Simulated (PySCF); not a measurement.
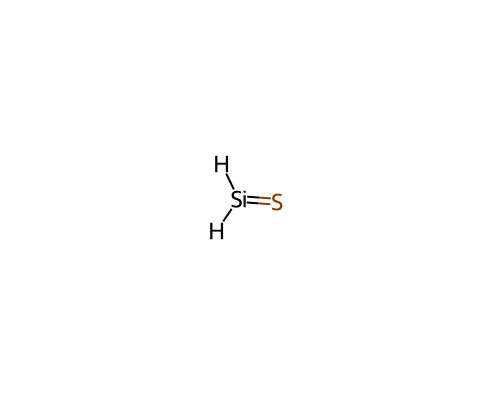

(Drawn from a calculation with PySCF.)

Skeletal drawing of a molecule.

Transcribe the drawing into SMILES.

Answer. [SiH2]=S

Give the formula, hydrogens included.

Answer. H2SSi.

An optimisation with PBE0-D3(BJ)/def2-SVP gave a structure of which point group?

Answer. C2v.

Cost: the PBE0-D3(BJ)/def2-SVP geometry optimisation behind this (4 atoms in its input) needed 4.1 s (wall time) on one thread (processor not recorded).
